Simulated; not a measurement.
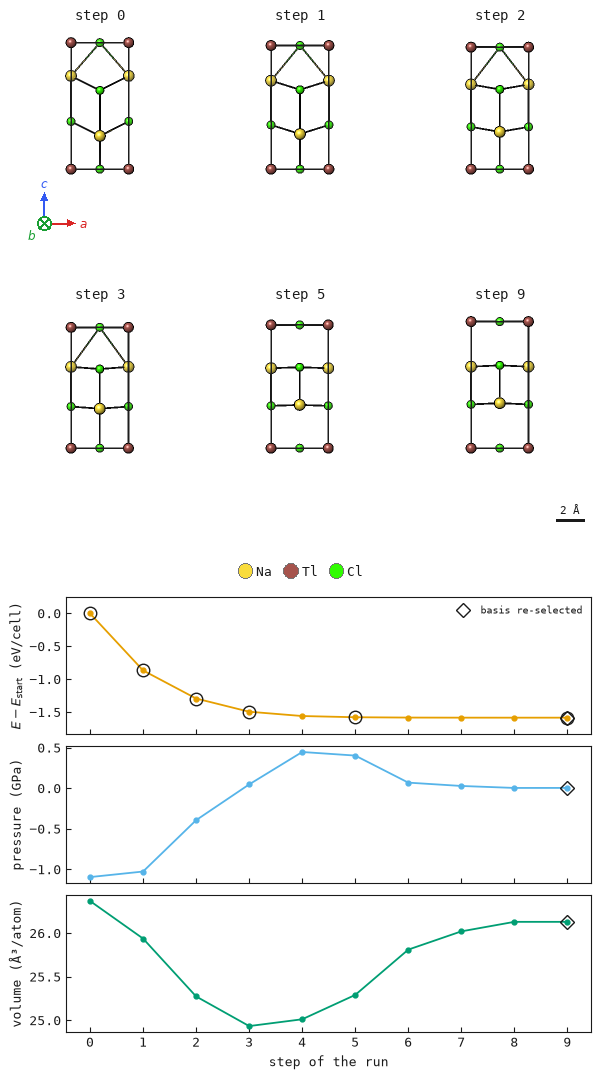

Frames of a relaxation of solid Na₂TlCl₃ (built on the Hf2CuSb3-115 type type), marked on the history of the run. The picture is a ball-and-stick view of the cell of the calculation, seen along the b axis.

Method: DFT, PBEsol, plane waves, PAW.

Input
```yaml
crystal:
  lattice:
    - [4.16257744, 0.0, 0.0]
    - [0.0, 4.16257744, 0.0]
    - [0.0, 0.0, 9.13132951]
  atoms:
    - { symbol: Na, position: [0.0, 0.5, 0.737232] }
    - { symbol: Na, position: [0.5, 0.0, 0.262768] }
    - { symbol: Tl, position: [0.0, 0.0, 0.0] }
    - { symbol: Cl, position: [0.5, 0.5, 0.0] }
    - { symbol: Cl, position: [0.0, 0.5, 0.3774] }
    - { symbol: Cl, position: [0.5, 0.0, 0.6226] }
kpoints:
  mp_grid: { grid: [6, 6, 2] }
hamiltonian:
  xc: pbesol
scf:
  occupations: { method: fermi_dirac, width: 0.03 }
relax:
  f_tol: 0.01
  cell: {}
  max_steps: 120
```

Command:
```bash
dft run input.yaml --threads 2 --pin off --max-ram 29491MiB --backend cpu --events-out ev --progress --plain --runs-dir out
```

**Describe the path.**

After 8 accepted moves (9 points after the start) the energy has fallen by 1.583 eV per cell of the calculation. Largest force component: 1.5 eV/Å at the start, 0.00067 eV/Å at the end. The pressure goes from −1.09 to 0.01 GPa. At 1 point the geometry stayed and the basis and grid were re-selected for the new cell (energy shift of 0.1 meV per cell of the calculation at most each time). The largest moves relative to the cell, 0.85 Å, are those of Na1 and Na2. Na2 goes along +c. By element the largest moves are Na 0.85 Å, Cl 0.29 Å. Tl stays in place. The volume changes by −0.9 %, with a = b 4.163 → 4.143 Å (−0.5 %), c 9.131 → 9.136 Å (+0.1 %). Near-neighbour distances that change, for instance: Na1–Cl4 3.176 → 3.855 Å, Na1–Cl5 3.286 → 2.725 Å, Na1–Cl6 3.124 → 2.931 Å, Tl3–Cl4 2.943 → 2.929 Å. Bond angles that change, for instance: Cl5–Na2–Cl5 140.8° → 176.4°, Na1–Cl6–Na1 140.8° → 176.4°, Cl5–Na2–Cl6 70.4° → 91.8°. The space group stays P-4m2 (No. 115). From step 0 to 1: Na atoms move most (0.19 Å), volume −1.6 %, energy −0.866 eV per cell of the calculation. From step 1 to 2: Na atoms move most (0.19 Å), volume −2.6 %, energy −0.426 eV per cell of the calculation. From step 2 to 3: Na atoms move most (0.19 Å), volume −1.3 %, energy −0.201 eV per cell of the calculation. From step 3 to 5: Na atoms move most (0.22 Å), volume +1.4 %, energy −83.8 meV per cell of the calculation. From step 5 to 9: Na atoms move most (0.04 Å), volume +3.3 %, energy −6.4 meV per cell of the calculation.

```
step  E − E(0), meV/atom  largest force component, eV/Å  pressure, GPa  volume, Å³/atom                      note
   0                0.00                         1.4921          -1.09           26.370                          
   1             -144.29                         1.0068          -1.03           25.939                          
   2             -215.35                         0.6456          -0.39           25.275                          
   3             -248.77                         0.3639           0.05           24.935                          
   4             -259.68                         0.1673           0.45           25.013                          
   5             -262.74                         0.0102           0.40           25.292                          
   6             -263.58                         0.0297           0.07           25.812                          
   7             -263.80                         0.0007           0.03           26.021                          
   8             -263.82                         0.0007           0.01           26.131                          
   9             -263.81                         0.0007           0.01           26.131  same geometry, new basis
```

Time and hardware: the PBEsol relaxation behind this (6 atoms in its input) took 27 s on 2 threads of AMD EPYC 7R13 (Zen 3), with a peak memory of 0.56 GiB. The host was shared with other jobs. The program was a development build.
